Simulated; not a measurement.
**C₂H₃ClO: molecular dynamics (part 1 of 4)**

C₂H₃ClO, computed with RKS PBE0-D4/def2-SVP.

It belongs to a series of runs on one base structure; here: dynamics from the highest image of the converged band. Figures and captions count atoms from 1; the log counts them from 0 in places.

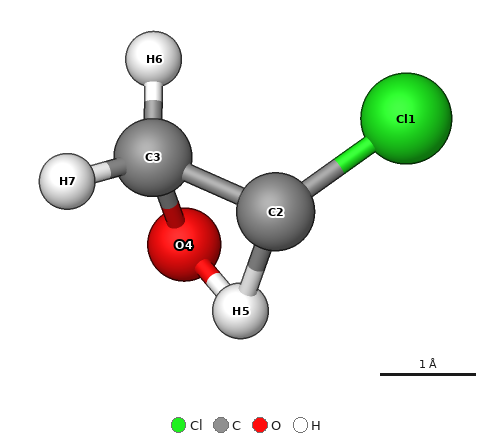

The starting structure (ball-and-stick view, seen at a tilt; atoms are numbered from 1 in the order of the input). Bond lengths as drawn: C–C 1.48 Å, C–Cl 1.72 Å, C–H 1.10 to 1.36 Å, C–O 1.42 Å and H–O 1.15 Å.

**Results in brief**

| quantity | value |
| --- | --- |
| outcome | finished |
| mean temperature over the second half | 2282 K |
| trajectory | 200 steps, 100 fs |
| ensemble | nve |
| temperature in the input | 100.0 K |
| time step | 0.5 fs |
| potential energy (last step) | −16673.7682 eV |
| mean-field energy (last step) | −16673.6708 eV |
| largest force (length of the vector) (last step) | 7.657 eV/Å |
| hardware | 1 thread of Arm Neoverse V1, 24 GiB of memory available, shared host |
| wall time | 8.3 min |
| peak memory | 0.14 GiB |

**Remarks**

So short a trajectory is not equilibrated.

**Input**
```yaml
crystal:
  periodic: [false, false, false]
  atoms:
    - { symbol: Cl, position_ang: [-2.042401, 0.672416, 0.204201] }
    - { symbol: C, position_ang: [-0.441609, 0.664815, -0.428288] }
    - { symbol: C, position_ang: [0.548839, -0.066145, 0.401172] }
    - { symbol: O, position_ang: [0.213642, -1.007373, -0.605539] }
    - { symbol: H, position_ang: [-0.032149, -0.208397, -1.390988] }
    - { symbol: H, position_ang: [0.223491, -0.409172, 1.391611] }
    - { symbol: H, position_ang: [1.591387, 0.285856, 0.382229] }
basis:
  gaussian: { orbitals: def2-SVP }
hamiltonian:
  xc: pbe0
  dispersion: d4
md:
  timestep: 0.5
  n_steps: 200
  ensemble: nve
  temperature: 100.0
  initial_velocities: maxwell_boltzmann
  seed: 5326
```

Launch command:
```bash
dft run input.yaml --threads 1 --pin off --max-ram 2048MiB --backend cpu --events-out ev --progress --plain --runs-dir out
```

**Output**
```
Engine: dft, aarch64-unknown-linux-gnu
Functional definition: PBE0
  parameter a = 0.25
  parameter kappa = 0.804
  parameter beta = 0.06672455060314922
  exchange = (1 - a)*pbe_x(kappa = kappa, mu = beta*pi^2/3) + a*exact_x
  correlation = pbe_c(beta = beta)
816 factors; integrals over basis functions are off by at most 3.5e-4 eV
mean field evaluation 1: about -16669.3316 eV, gradient 3.6e1 eV
mean field evaluation 2: about -16663.1685 eV, gradient 6.5e1 eV
mean field evaluation 4: about -16672.2381 eV, gradient 4.0e0 eV
mean field evaluation 8: about -16672.3011 eV, gradient 6.6e-2 eV
mean field evaluation 16: about -16672.3011 eV, gradient 5.9e-5 eV
mean field -16672.30114999 eV, -612.6957663706 hartree, gradient 5.9e-5 eV, S^2 0.000000; 0 other end points of the search recorded, 0 dependent functions left out
the calculation of the forces begins
reference -16672.30116854 eV, -612.6957670523 hartree; 20, 20 occupied and 55, 55 virtual orbitals, 816 factors
md step     0: t =     0.00 fs  T =   100.0 K  F+E_penalty+E_count = -16672.40160286 eV  E_kin = 0.064630 eV  conserved = -16672.33697286 eV  (26 SCF iters)
these checks for a lower state are left out or cut short: starts, cluster_reference, orbital_swaps, neighbouring_geometries, increment
816 factors; integrals over basis functions are off by at most 3.6e-4 eV
mean field -16672.29973175 eV, -612.6957142511 hartree, gradient 1.0e-5 eV, S^2 0.000000; 0 other end points of the search recorded, 0 dependent functions left out
the calculation of the forces begins
reference -16672.29975032 eV, -612.6957149338 hartree; 20, 20 occupied and 55, 55 virtual orbitals, 816 factors
md step     1: t =     0.50 fs  T =    97.8 K  F+E_penalty+E_count = -16672.40015202 eV  E_kin = 0.063209 eV  conserved = -16672.33694264 eV  (27 SCF iters)
[... from here on the SCF iterations and repeated set-up lines of each step are left out, up to the last step ...]
md step     2: t =     1.00 fs  T =    91.9 K  F+E_penalty+E_count = -16672.39630123 eV  E_kin = 0.059426 eV  conserved = -16672.33687473 eV  (27 SCF iters)
md step     3: t =     1.50 fs  T =    84.0 K  F+E_penalty+E_count = -16672.39109751 eV  E_kin = 0.054305 eV  conserved = -16672.33679254 eV  (26 SCF iters)
md step     4: t =     2.00 fs  T =    76.0 K  F+E_penalty+E_count = -16672.38582484 eV  E_kin = 0.049105 eV  conserved = -16672.33671941 eV  (26 SCF iters)
md step     5: t =     2.50 fs  T =    69.6 K  F+E_penalty+E_count = -16672.38163386 eV  E_kin = 0.044960 eV  conserved = -16672.33667363 eV  (26 SCF iters)
md step     6: t =     3.00 fs  T =    65.9 K  F+E_penalty+E_count = -16672.37924772 eV  E_kin = 0.042582 eV  conserved = -16672.33666555 eV  (26 SCF iters)
md step     7: t =     3.50 fs  T =    65.1 K  F+E_penalty+E_count = -16672.37879503 eV  E_kin = 0.042099 eV  conserved = -16672.33669612 eV  (26 SCF iters)
md step     8: t =     4.00 fs  T =    66.6 K  F+E_penalty+E_count = -16672.37979373 eV  E_kin = 0.043037 eV  conserved = -16672.33675700 eV  (26 SCF iters)
md step     9: t =     4.50 fs  T =    68.8 K  F+E_penalty+E_count = -16672.38128809 eV  E_kin = 0.044457 eV  conserved = -16672.33683119 eV  (26 SCF iters)
md step    10: t =     5.00 fs  T =    70.0 K  F+E_penalty+E_count = -16672.38212352 eV  E_kin = 0.045228 eV  conserved = -16672.33689570 eV  (26 SCF iters)
md step    11: t =     5.50 fs  T =    68.7 K  F+E_penalty+E_count = -16672.38131190 eV  E_kin = 0.044385 eV  conserved = -16672.33692702 eV  (27 SCF iters)
md step    12: t =     6.00 fs  T =    64.2 K  F+E_penalty+E_count = -16672.37839723 eV  E_kin = 0.041488 eV  conserved = -16672.33690933 eV  (27 SCF iters)
md step    13: t =     6.50 fs  T =    57.0 K  F+E_penalty+E_count = -16672.37369216 eV  E_kin = 0.036849 eV  conserved = -16672.33684325 eV  (26 SCF iters)
md step    14: t =     7.00 fs  T =    48.7 K  F+E_penalty+E_count = -16672.36825536 eV  E_kin = 0.031505 eV  conserved = -16672.33674989 eV  (26 SCF iters)
md step    15: t =     7.50 fs  T =    41.6 K  F+E_penalty+E_count = -16672.36355460 eV  E_kin = 0.026889 eV  conserved = -16672.33666534 eV  (26 SCF iters)
md step    16: t =     8.00 fs  T =    37.6 K  F+E_penalty+E_count = -16672.36090805 eV  E_kin = 0.024283 eV  conserved = -16672.33662501 eV  (27 SCF iters)
md step    17: t =     8.50 fs  T =    37.6 K  F+E_penalty+E_count = -16672.36094322 eV  E_kin = 0.024298 eV  conserved = -16672.33664554 eV  (25 SCF iters)
md step    18: t =     9.00 fs  T =    41.2 K  F+E_penalty+E_count = -16672.36334373 eV  E_kin = 0.026628 eV  conserved = -16672.33671586 eV  (25 SCF iters)
md step    19: t =     9.50 fs  T =    46.7 K  F+E_penalty+E_count = -16672.36701641 eV  E_kin = 0.030213 eV  conserved = -16672.33680362 eV  (27 SCF iters)
md step    20: t =    10.00 fs  T =    52.2 K  F+E_penalty+E_count = -16672.37058388 eV  E_kin = 0.033711 eV  conserved = -16672.33687239 eV  (26 SCF iters)
md step    21: t =    10.50 fs  T =    55.8 K  F+E_penalty+E_count = -16672.37294873 eV  E_kin = 0.036051 eV  conserved = -16672.33689757 eV  (26 SCF iters)
md step    22: t =    11.00 fs  T =    57.0 K  F+E_penalty+E_count = -16672.37368261 eV  E_kin = 0.036809 eV  conserved = -16672.33687377 eV  (27 SCF iters)
md step    23: t =    11.50 fs  T =    56.2 K  F+E_penalty+E_count = -16672.37312352 eV  E_kin = 0.036311 eV  conserved = -16672.33681215 eV  (27 SCF iters)
md step    24: t =    12.00 fs  T =    54.9 K  F+E_penalty+E_count = -16672.37221265 eV  E_kin = 0.035480 eV  conserved = -16672.33673272 eV  (26 SCF iters)
md step    25: t =    12.50 fs  T =    55.0 K  F+E_penalty+E_count = -16672.37218482 eV  E_kin = 0.035528 eV  conserved = -16672.33665649 eV  (27 SCF iters)
md step    26: t =    13.00 fs  T =    58.2 K  F+E_penalty+E_count = -16672.37423601 eV  E_kin = 0.037636 eV  conserved = -16672.33659971 eV  (26 SCF iters)
md step    27: t =    13.50 fs  T =    66.1 K  F+E_penalty+E_count = -16672.37926048 eV  E_kin = 0.042689 eV  conserved = -16672.33657098 eV  (26 SCF iters)
md step    28: t =    14.00 fs  T =    79.1 K  F+E_penalty+E_count = -16672.38771062 eV  E_kin = 0.051141 eV  conserved = -16672.33656978 eV  (26 SCF iters)
md step    29: t =    14.50 fs  T =    97.5 K  F+E_penalty+E_count = -16672.39960578 eV  E_kin = 0.063020 eV  conserved = -16672.33658603 eV  (26 SCF iters)
md step    30: t =    15.00 fs  T =   120.8 K  F+E_penalty+E_count = -16672.41469644 eV  E_kin = 0.078096 eV  conserved = -16672.33660076 eV  (31 SCF iters)
md step    31: t =    15.50 fs  T =   148.8 K  F+E_penalty+E_count = -16672.43277117 eV  E_kin = 0.096182 eV  conserved = -16672.33658873 eV  (31 SCF iters)
md step    32: t =    16.00 fs  T =   181.9 K  F+E_penalty+E_count = -16672.45406074 eV  E_kin = 0.117537 eV  conserved = -16672.33652349 eV  (31 SCF iters)
md step    33: t =    16.50 fs  T =   221.7 K  F+E_penalty+E_count = -16672.47965160 eV  E_kin = 0.143263 eV  conserved = -16672.33638825 eV  (31 SCF iters)
md step    34: t =    17.00 fs  T =   271.7 K  F+E_penalty+E_count = -16672.51176176 eV  E_kin = 0.175578 eV  conserved = -16672.33618404 eV  (31 SCF iters)
md step    35: t =    17.50 fs  T =   337.0 K  F+E_penalty+E_count = -16672.55372955 eV  E_kin = 0.217792 eV  conserved = -16672.33593776 eV  (32 SCF iters)
md step    36: t =    18.00 fs  T =   423.8 K  F+E_penalty+E_count = -16672.60960637 eV  E_kin = 0.273903 eV  conserved = -16672.33570374 eV  (33 SCF iters)
md step    37: t =    18.50 fs  T =   538.2 K  F+E_penalty+E_count = -16672.68336670 eV  E_kin = 0.347816 eV  conserved = -16672.33555043 eV  (32 SCF iters)
md step    38: t =    19.00 fs  T =   684.5 K  F+E_penalty+E_count = -16672.77792145 eV  E_kin = 0.442381 eV  conserved = -16672.33554057 eV  (27 SCF iters, 3 dispersion substeps)
md step    39: t =    19.50 fs  T =   864.2 K  F+E_penalty+E_count = -16672.89422565 eV  E_kin = 0.558521 eV  conserved = -16672.33570462 eV  (31 SCF iters, 3 dispersion substeps)
md step    40: t =    20.00 fs  T =  1075.1 K  F+E_penalty+E_count = -16673.03082938 eV  E_kin = 0.694806 eV  conserved = -16672.33602318 eV  (32 SCF iters, 3 dispersion substeps)
md step    41: t =    20.50 fs  T =  1311.7 K  F+E_penalty+E_count = -16673.18414040 eV  E_kin = 0.847723 eV  conserved = -16672.33641779 eV  (31 SCF iters, 3 dispersion substeps)
md step    42: t =    21.00 fs  T =  1566.9 K  F+E_penalty+E_count = -16673.34945193 eV  E_kin = 1.012669 eV  conserved = -16672.33678320 eV  (31 SCF iters, 3 dispersion substeps)
md step    43: t =    21.50 fs  T =  1833.8 K  F+E_penalty+E_count = -16673.52223593 eV  E_kin = 1.185154 eV  conserved = -16672.33708178 eV  (31 SCF iters, 3 dispersion substeps)
md step    44: t =    22.00 fs  T =  2106.0 K  F+E_penalty+E_count = -16673.69852594 eV  E_kin = 1.361096 eV  conserved = -16672.33743043 eV  (30 SCF iters, 3 dispersion substeps)
md step    45: t =    22.50 fs  T =  2375.6 K  F+E_penalty+E_count = -16673.87340524 eV  E_kin = 1.535352 eV  conserved = -16672.33805290 eV  (31 SCF iters, 3 dispersion substeps)
md step    46: t =    23.00 fs  T =  2629.4 K  F+E_penalty+E_count = -16674.03842658 eV  E_kin = 1.699384 eV  conserved = -16672.33904219 eV  (30 SCF iters, 3 dispersion substeps)
md step    47: t =    23.50 fs  T =  2848.1 K  F+E_penalty+E_count = -16674.18090333 eV  E_kin = 1.840717 eV  conserved = -16672.34018634 eV  (30 SCF iters, 3 dispersion substeps)
md step    48: t =    24.00 fs  T =  3010.8 K  F+E_penalty+E_count = -16674.28700069 eV  E_kin = 1.945906 eV  conserved = -16672.34109501 eV  (30 SCF iters, 3 dispersion substeps)
md step    49: t =    24.50 fs  T =  3102.9 K  F+E_penalty+E_count = -16674.34690291 eV  E_kin = 2.005431 eV  conserved = -16672.34147174 eV  (30 SCF iters, 3 dispersion substeps)
md step    50: t =    25.00 fs  T =  3121.1 K  F+E_penalty+E_count = -16674.35843403 eV  E_kin = 2.017137 eV  conserved = -16672.34129720 eV  (30 SCF iters, 3 dispersion substeps)
md step    51: t =    25.50 fs  T =  3073.4 K  F+E_penalty+E_count = -16674.32704824 eV  E_kin = 1.986313 eV  conserved = -16672.34073548 eV  (30 SCF iters, 3 dispersion substeps)
md step    52: t =    26.00 fs  T =  2975.8 K  F+E_penalty+E_count = -16674.26327930 eV  E_kin = 1.923272 eV  conserved = -16672.34000729 eV  (30 SCF iters, 3 dispersion substeps)
md step    53: t =    26.50 fs  T =  2847.4 K  F+E_penalty+E_count = -16674.17956134 eV  E_kin = 1.840281 eV  conserved = -16672.33928001 eV  (30 SCF iters, 3 dispersion substeps)
md step    54: t =    27.00 fs  T =  2706.5 K  F+E_penalty+E_count = -16674.08783882 eV  E_kin = 1.749198 eV  conserved = -16672.33864121 eV  (30 SCF iters, 3 dispersion substeps)
md step    55: t =    27.50 fs  T =  2568.8 K  F+E_penalty+E_count = -16673.99836208 eV  E_kin = 1.660243 eV  conserved = -16672.33811877 eV  (30 SCF iters, 3 dispersion substeps)
md step    56: t =    28.00 fs  T =  2447.2 K  F+E_penalty+E_count = -16673.91936967 eV  E_kin = 1.581657 eV  conserved = -16672.33771219 eV  (27 SCF iters, 3 dispersion substeps)
md step    57: t =    28.50 fs  T =  2351.5 K  F+E_penalty+E_count = -16673.85717190 eV  E_kin = 1.519753 eV  conserved = -16672.33741929 eV  (30 SCF iters, 3 dispersion substeps)
md step    58: t =    29.00 fs  T =  2288.4 K  F+E_penalty+E_count = -16673.81623316 eV  E_kin = 1.478986 eV  conserved = -16672.33724705 eV  (30 SCF iters, 3 dispersion substeps)
md step    59: t =    29.50 fs  T =  2261.9 K  F+E_penalty+E_count = -16673.79908230 eV  E_kin = 1.461867 eV  conserved = -16672.33721503 eV  (30 SCF iters, 3 dispersion substeps)
md step    60: t =    30.00 fs  T =  2272.5 K  F+E_penalty+E_count = -16673.80604677 eV  E_kin = 1.468702 eV  conserved = -16672.33734509 eV  (30 SCF iters, 3 dispersion substeps)
md step    61: t =    30.50 fs  T =  2316.7 K  F+E_penalty+E_count = -16673.83492507 eV  E_kin = 1.497268 eV  conserved = -16672.33765665 eV  (29 SCF iters, 3 dispersion substeps)
md step    62: t =    31.00 fs  T =  2386.7 K  F+E_penalty+E_count = -16673.88066525 eV  E_kin = 1.542503 eV  conserved = -16672.33816252 eV  (30 SCF iters, 3 dispersion substeps)
md step    63: t =    31.50 fs  T =  2469.9 K  F+E_penalty+E_count = -16673.93513118 eV  E_kin = 1.596271 eV  conserved = -16672.33886044 eV  (31 SCF iters, 3 dispersion substeps)
md step    64: t =    32.00 fs  T =  2549.0 K  F+E_penalty+E_count = -16673.98716386 eV  E_kin = 1.647449 eV  conserved = -16672.33971441 eV  (30 SCF iters, 3 dispersion substeps)
md step    65: t =    32.50 fs  T =  2603.5 K  F+E_penalty+E_count = -16674.02326615 eV  E_kin = 1.682656 eV  conserved = -16672.34061011 eV  (30 SCF iters, 3 dispersion substeps)
md step    66: t =    33.00 fs  T =  2612.1 K  F+E_penalty+E_count = -16674.02951082 eV  E_kin = 1.688213 eV  conserved = -16672.34129783 eV  (30 SCF iters, 3 dispersion substeps)
md step    67: t =    33.50 fs  T =  2559.4 K  F+E_penalty+E_count = -16673.99549871 eV  E_kin = 1.654141 eV  conserved = -16672.34135794 eV  (30 SCF iters, 3 dispersion substeps)
md step    68: t =    34.00 fs  T =  2445.1 K  F+E_penalty+E_count = -16673.92061429 eV  E_kin = 1.580258 eV  conserved = -16672.34035618 eV  (30 SCF iters, 3 dispersion substeps)
md step    69: t =    34.50 fs  T =  2292.7 K  F+E_penalty+E_count = -16673.82008041 eV  E_kin = 1.481792 eV  conserved = -16672.33828877 eV  (30 SCF iters, 3 dispersion substeps)
md step    70: t =    35.00 fs  T =  2148.0 K  F+E_penalty+E_count = -16673.72432675 eV  E_kin = 1.388278 eV  conserved = -16672.33604903 eV  (30 SCF iters, 3 dispersion substeps)
md step    71: t =    35.50 fs  T =  2058.9 K  F+E_penalty+E_count = -16673.66573002 eV  E_kin = 1.330640 eV  conserved = -16672.33509001 eV  (30 SCF iters, 3 dispersion substeps)
md step    72: t =    36.00 fs  T =  2045.5 K  F+E_penalty+E_count = -16673.65813397 eV  E_kin = 1.322014 eV  conserved = -16672.33611984 eV  (30 SCF iters, 3 dispersion substeps)
md step    73: t =    36.50 fs  T =  2086.7 K  F+E_penalty+E_count = -16673.68696355 eV  E_kin = 1.348638 eV  conserved = -16672.33832562 eV  (30 SCF iters, 3 dispersion substeps)
md step    74: t =    37.00 fs  T =  2135.3 K  F+E_penalty+E_count = -16673.72028459 eV  E_kin = 1.380040 eV  conserved = -16672.34024442 eV  (29 SCF iters, 3 dispersion substeps)
md step    75: t =    37.50 fs  T =  2148.3 K  F+E_penalty+E_count = -16673.72945477 eV  E_kin = 1.388416 eV  conserved = -16672.34103889 eV  (28 SCF iters, 3 dispersion substeps)
md step    76: t =    38.00 fs  T =  2106.0 K  F+E_penalty+E_count = -16673.70184621 eV  E_kin = 1.361089 eV  conserved = -16672.34075696 eV  (30 SCF iters, 3 dispersion substeps)
md step    77: t =    38.50 fs  T =  2013.3 K  F+E_penalty+E_count = -16673.64102886 eV  E_kin = 1.301181 eV  conserved = -16672.33984785 eV  (30 SCF iters, 3 dispersion substeps)
md step    78: t =    39.00 fs  T =  1890.5 K  F+E_penalty+E_count = -16673.56055244 eV  E_kin = 1.221818 eV  conserved = -16672.33873395 eV  (30 SCF iters, 3 dispersion substeps)
md step    79: t =    39.50 fs  T =  1763.7 K  F+E_penalty+E_count = -16673.47758638 eV  E_kin = 1.139909 eV  conserved = -16672.33767734 eV  (30 SCF iters, 3 dispersion substeps)
md step    80: t =    40.00 fs  T =  1658.5 K  F+E_penalty+E_count = -16673.40870750 eV  E_kin = 1.071892 eV  conserved = -16672.33681526 eV  (30 SCF iters, 3 dispersion substeps)
md step    81: t =    40.50 fs  T =  1595.8 K  F+E_penalty+E_count = -16673.36758504 eV  E_kin = 1.031369 eV  conserved = -16672.33621630 eV  (30 SCF iters, 3 dispersion substeps)
md step    82: t =    41.00 fs  T =  1590.4 K  F+E_penalty+E_count = -16673.36380924 eV  E_kin = 1.027898 eV  conserved = -16672.33591093 eV  (30 SCF iters, 3 dispersion substeps)
md step    83: t =    41.50 fs  T =  1650.1 K  F+E_penalty+E_count = -16673.40238139 eV  E_kin = 1.066477 eV  conserved = -16672.33590438 eV  (30 SCF iters, 3 dispersion substeps)
md step    84: t =    42.00 fs  T =  1775.4 K  F+E_penalty+E_count = -16673.48364516 eV  E_kin = 1.147466 eV  conserved = -16672.33617950 eV  (30 SCF iters, 3 dispersion substeps)
md step    85: t =    42.50 fs  T =  1960.2 K  F+E_penalty+E_count = -16673.60356884 eV  E_kin = 1.266871 eV  conserved = -16672.33669818 eV  (30 SCF iters, 3 dispersion substeps)
md step    86: t =    43.00 fs  T =  2192.4 K  F+E_penalty+E_count = -16673.75432710 eV  E_kin = 1.416923 eV  conserved = -16672.33740407 eV  (30 SCF iters, 3 dispersion substeps)
md step    87: t =    43.50 fs  T =  2455.4 K  F+E_penalty+E_count = -16673.92514970 eV  E_kin = 1.586928 eV  conserved = -16672.33822182 eV  (30 SCF iters, 3 dispersion substeps)
md step    88: t =    44.00 fs  T =  2730.0 K  F+E_penalty+E_count = -16674.10343187 eV  E_kin = 1.764371 eV  conserved = -16672.33906049 eV  (30 SCF iters, 3 dispersion substeps)
md step    89: t =    44.50 fs  T =  2995.9 K  F+E_penalty+E_count = -16674.27605836 eV  E_kin = 1.936236 eV  conserved = -16672.33982257 eV  (30 SCF iters, 3 dispersion substeps)
md step    90: t =    45.00 fs  T =  3234.4 K  F+E_penalty+E_count = -16674.43081934 eV  E_kin = 2.090397 eV  conserved = -16672.34042213 eV  (30 SCF iters, 3 dispersion substeps)
md step    91: t =    45.50 fs  T =  3430.1 K  F+E_penalty+E_count = -16674.55767032 eV  E_kin = 2.216857 eV  conserved = -16672.34081333 eV  (30 SCF iters, 3 dispersion substeps)
md step    92: t =    46.00 fs  T =  3571.9 K  F+E_penalty+E_count = -16674.64949201 eV  E_kin = 2.308488 eV  conserved = -16672.34100360 eV  (30 SCF iters, 3 dispersion substeps)
md step    93: t =    46.50 fs  T =  3653.3 K  F+E_penalty+E_count = -16674.70214593 eV  E_kin = 2.361095 eV  conserved = -16672.34105044 eV  (29 SCF iters, 3 dispersion substeps)
md step    94: t =    47.00 fs  T =  3671.5 K  F+E_penalty+E_count = -16674.71390198 eV  E_kin = 2.372886 eV  conserved = -16672.34101555 eV  (28 SCF iters, 3 dispersion substeps)
md step    95: t =    47.50 fs  T =  3626.6 K  F+E_penalty+E_count = -16674.68477982 eV  E_kin = 2.343868 eV  conserved = -16672.34091222 eV  (29 SCF iters, 3 dispersion substeps)
md step    96: t =    48.00 fs  T =  3521.2 K  F+E_penalty+E_count = -16674.61643657 eV  E_kin = 2.275742 eV  conserved = -16672.34069493 eV  (30 SCF iters, 3 dispersion substeps)
md step    97: t =    48.50 fs  T =  3361.2 K  F+E_penalty+E_count = -16674.51268501 eV  E_kin = 2.172373 eV  conserved = -16672.34031212 eV  (30 SCF iters, 3 dispersion substeps)
md step    98: t =    49.00 fs  T =  3156.9 K  F+E_penalty+E_count = -16674.38004313 eV  E_kin = 2.040293 eV  conserved = -16672.33975053 eV  (30 SCF iters, 3 dispersion substeps)
md step    99: t =    49.50 fs  T =  2922.3 K  F+E_penalty+E_count = -16674.22771578 eV  E_kin = 1.888656 eV  conserved = -16672.33905940 eV  (30 SCF iters, 3 dispersion substeps)
md step   100: t =    50.00 fs  T =  2674.3 K  F+E_penalty+E_count = -16674.06675378 eV  E_kin = 1.728426 eV  conserved = -16672.33832768 eV  (30 SCF iters, 3 dispersion substeps)
```
